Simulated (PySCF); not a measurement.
C$_{7}$H$_{9}$ClO: NMR shielding calculation

C$_{7}$H$_{9}$ClO, computed with GIAO PBE0/pcSseg-1 NMR shielding, non-relativistic, gas phase (PySCF 2.14.0).

The geometry comes from this level: GFN2-xTB. Figures and captions count atoms from 1; the log counts them from 0 in places.

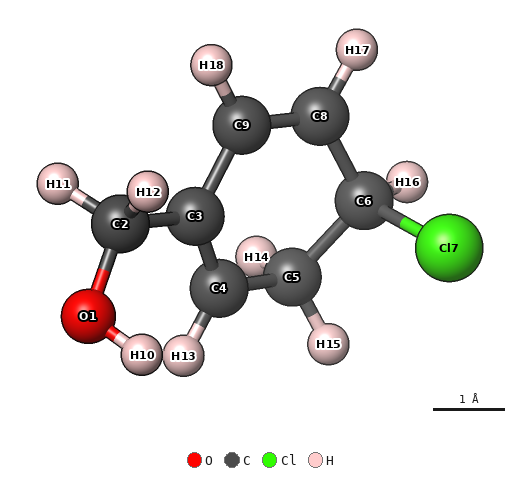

**Figure 1.** The input geometry (ball-and-stick view, seen at a tilt; atoms are numbered from 1 in the order of the input).

### The input
```
{"job": {"xc": "PBE0", "basis": "pcSseg-1", "kind": "nmr", "pop": true}, "charge": 0, "multiplicity": 1}
O      2.760852    -0.161322    -1.380189
C      2.184497    -0.643702    -0.194834
C      0.706887    -0.370739    -0.063718
C     -0.040820     0.105344    -1.062447
C     -1.510587     0.332733    -0.898228
C     -1.886727     0.623089     0.545740
Cl    -1.470949     2.357914     0.931211
C     -1.134748    -0.222154     1.512162
C      0.092801    -0.655617     1.222044
H      2.621899     0.791676    -1.422430
H      2.354001    -1.726011    -0.203925
H      2.703088    -0.230859     0.685757
H      0.380778     0.283372    -2.040289
H     -2.041460    -0.574778    -1.213263
H     -1.846554     1.147066    -1.542069
H     -2.965466     0.564768     0.695572
H     -1.583607    -0.390575     2.478848
H      0.667354    -1.223884     1.938402
```

The first line tells a small driver script what to run in PySCF; the rest is the geometry in Å.

Machine: 1 CPU thread, shared host.

Run as:
```bash
OMP_NUM_THREADS=1 python <driver script> task.json out
```

### What the program printed
```
coarse grid: 15896 points
cycle   1  E = -806.7802340151  dE =  1.375e+00  |g| = 6.560e-01  |ddm| = 3.981e+00
cycle   2  E = -806.7298196369  dE =  5.041e-02  |g| = 8.655e-01  |ddm| = 1.607e+00
cycle   3  E = -806.8675720697  dE = -1.378e-01  |g| = 9.032e-02  |ddm| = 1.011e+00
cycle   4  E = -806.8689932481  dE = -1.421e-03  |g| = 4.125e-02  |ddm| = 1.274e-01
cycle   5  E = -806.8693710398  dE = -3.778e-04  |g| = 1.416e-02  |ddm| = 5.391e-02
cycle   6  E = -806.8694167654  dE = -4.573e-05  |g| = 4.556e-03  |ddm| = 1.658e-02
cycle   7  E = -806.8694215576  dE = -4.792e-06  |g| = 9.974e-04  |ddm| = 5.453e-03
final grid: 149760 points
cycle   8  E = -806.9336182587  dE = -4.632e-05  |g| = 9.756e-03  |ddm| = 3.989e-02
cycle   9  E = -806.9336038685  dE =  1.439e-05  |g| = 1.273e-02  |ddm| = 2.338e-02
cycle  10  E = -806.9336396975  dE = -3.583e-05  |g| = 1.332e-03  |ddm| = 1.446e-02
cycle  11  E = -806.9336400219  dE = -3.243e-07  |g| = 2.866e-04  |ddm| = 1.568e-03
cycle  12  E = -806.9336400378  dE = -1.598e-08  |g| = 1.058e-04  |ddm| = 3.793e-04
cycle  13  E = -806.9336400405  dE = -2.608e-09  |g| = 3.996e-05  |ddm| = 1.408e-04
cycle  14  E = -806.9336400409  dE = -4.006e-10  |g| = 6.295e-06  |ddm| = 4.167e-05
```

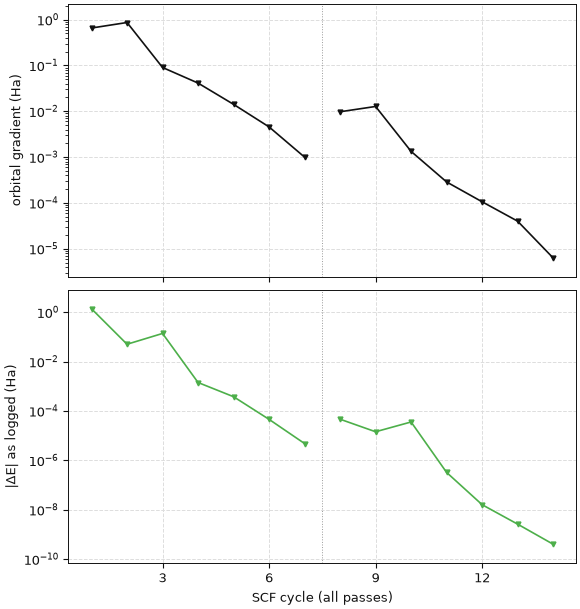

**Figure 2.** Convergence of the self-consistent field: orbital gradient and size of the energy change against the SCF cycle. The dotted line marks the change from a coarse to the final integration grid. The first 7 cycles use a coarse grid, the final grid takes over at cycle 8, and the field converges after 14 cycles in all.

```
converged SCF energy = -806.9336400409

GIAO shielding tensors (ppm)
atom      isotropic    diamagn.    paramagn.     s11        s22        s33       span
  0 O      306.670     387.459     -80.790    265.039    292.208    362.762     97.723
  1 C      118.156     239.684    -121.528     92.219    107.274    154.975     62.756
  2 C       42.240     261.596    -219.356    -70.159     39.346    157.533    227.692
  3 C       61.688     251.724    -190.036    -39.252     53.600    170.717    209.969
  4 C      150.137     246.323     -96.187    135.162    146.730    168.518     33.355
  5 C      127.280     247.887    -120.606     91.093    120.930    169.818     78.726
  6 Cl     753.398    1146.950    -393.552    393.745    766.136   1100.313    706.567
  7 C       53.378     254.403    -201.025    -54.876     56.109    158.902    213.778
  8 C       53.468     250.657    -197.189    -58.779     55.124    164.060    222.839
  9 H       31.347      32.052      -0.705     23.006     29.123     41.912     18.906
 10 H       27.181      27.005       0.176     22.724     27.295     31.526      8.802
 11 H       27.211      28.045      -0.834     22.083     27.969     31.581      9.498
 12 H       25.499      32.776      -7.277     22.364     24.643     29.488      7.124
 13 H       28.964      29.221      -0.257     24.015     26.766     36.110     12.095
 14 H       28.773      29.445      -0.673     24.630     28.055     33.632      9.002
 15 H       27.109      30.224      -3.115     22.542     25.947     32.839     10.297
 16 H       25.368      30.780      -5.412     22.901     25.992     27.213      4.312
 17 H       25.579      31.420      -5.841     23.354     24.941     28.441      5.087
```

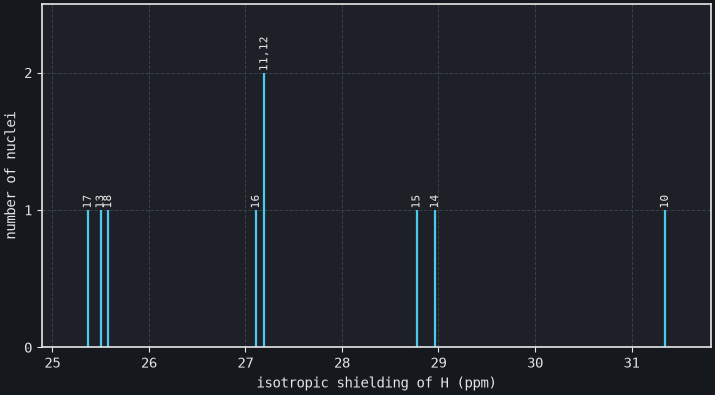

**Figure 3.** Isotropic shieldings of the hydrogen nuclei in this fixed geometry, labelled by atom number; shielding grows to the right, so chemical shift grows to the left. The least shielded is H17 (25.4 ppm), the most shielded H10 (31.3 ppm).

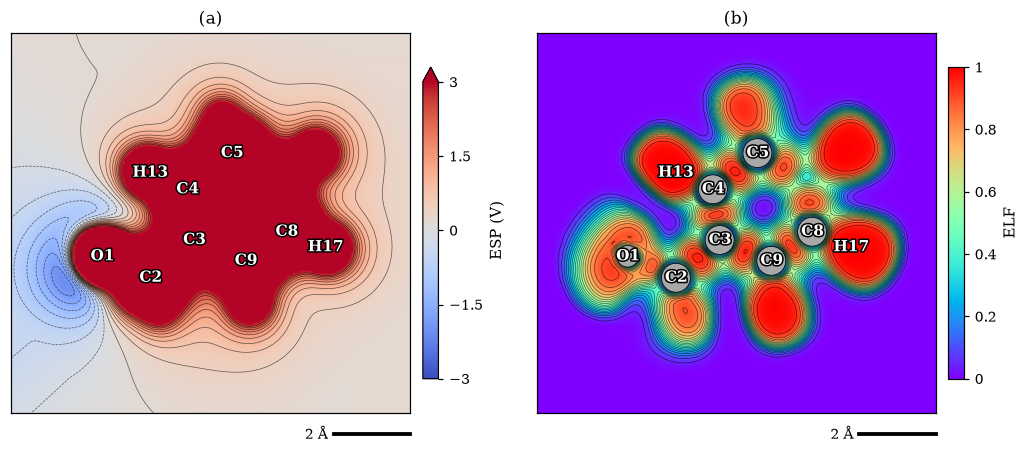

**Figure 4.** (a) electrostatic potential; (b) ELF on the plane of atoms C5, C4 and H13. Grey discs, where drawn, cover atomic cores. The section cuts through O, C and H sites. C–C (1.33 Å): the ELF peaks at about 0.95 between the atoms; a double or triple bond. C–O (1.40 Å): the ELF peaks at about 0.90 between the atoms (a shared but strongly polarised pair). C–C (1.45 Å): the ELF peaks at about 0.95 between the atoms, which marks a shared electron pair. C–C (1.50 Å): the ELF peaks at about 0.95 between the atoms, which marks a covalent bond.

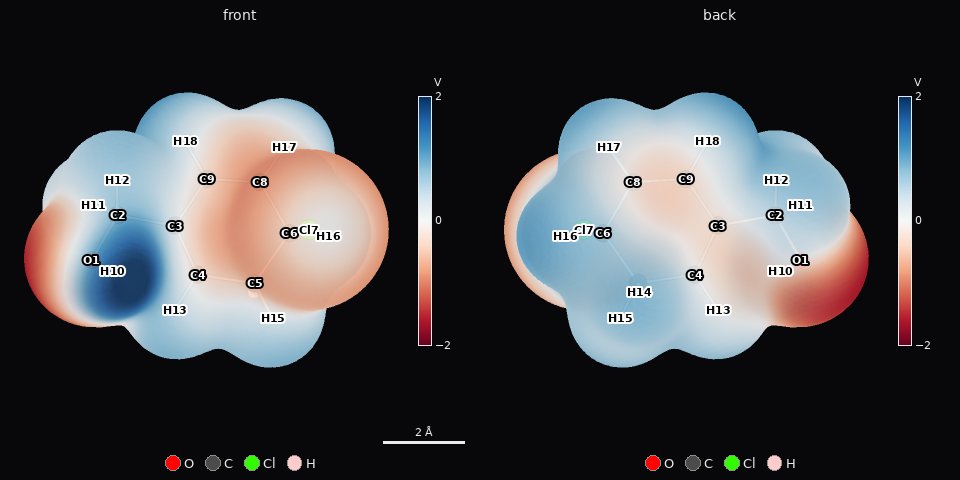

**Figure 5.** The molecular electrostatic potential painted on the density surface at 0.002 e/bohr³, seen at a tilt and from behind; red is negative and blue positive. A positive charge is drawn to the negative regions and a negative charge to the positive ones. Its dipole moment is 1.50 D.

### Results in brief

```tsv
quantity	value
outcome	converged
total energy	−806.933640 hartree
HOMO	−6.67 eV
LUMO	−1.26 eV
dipole moment	1.50 D
isotropic shielding, O	306.7 ppm
isotropic shielding, C	42.2 to 150.1 ppm
isotropic shielding, Cl	753.4 ppm
isotropic shielding, H	25.4 to 31.3 ppm
wall time	54 s
peak memory	1 GiB
```

Hardware used: one thread of AMD EPYC 7B13. The machine was shared with other jobs.
